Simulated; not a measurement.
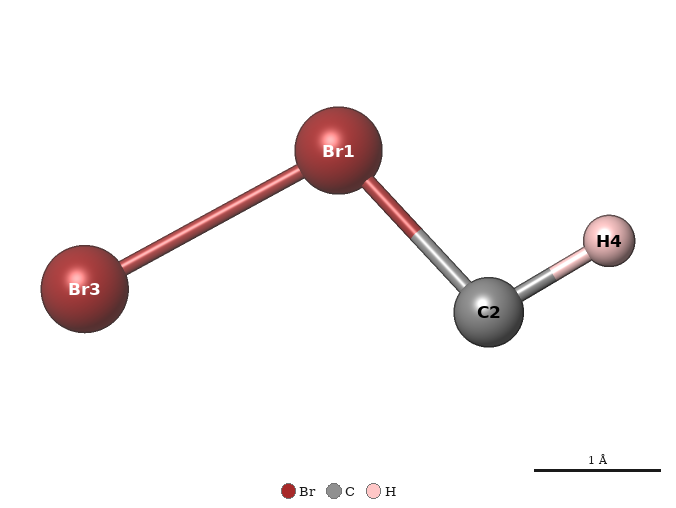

Orthographic view. Atoms fade into the background with distance from the viewer. State: charge +1, singlet. The geometry was computed by an optimisation with PBE0-D4/def2-TZVP. No frequency run is at hand to confirm it as a minimum.

Give the geometry as a Z-matrix, atoms in numerical order, with these reference atoms: 2 to 1; 3 to 1, 2; 4 to 2, 1, 3.

```
Br 
C    1   1.794
Br   1   2.304   2   104.0
H    2   1.115   1   101.9   3   180.0
```

Time and hardware: the PBE0-D4/def2-TZVP run behind this (4 atoms in its input) needed 37 s of wall time on 2 threads of Intel Xeon Platinum 8259CL. The host was shared, and the program was a development build.
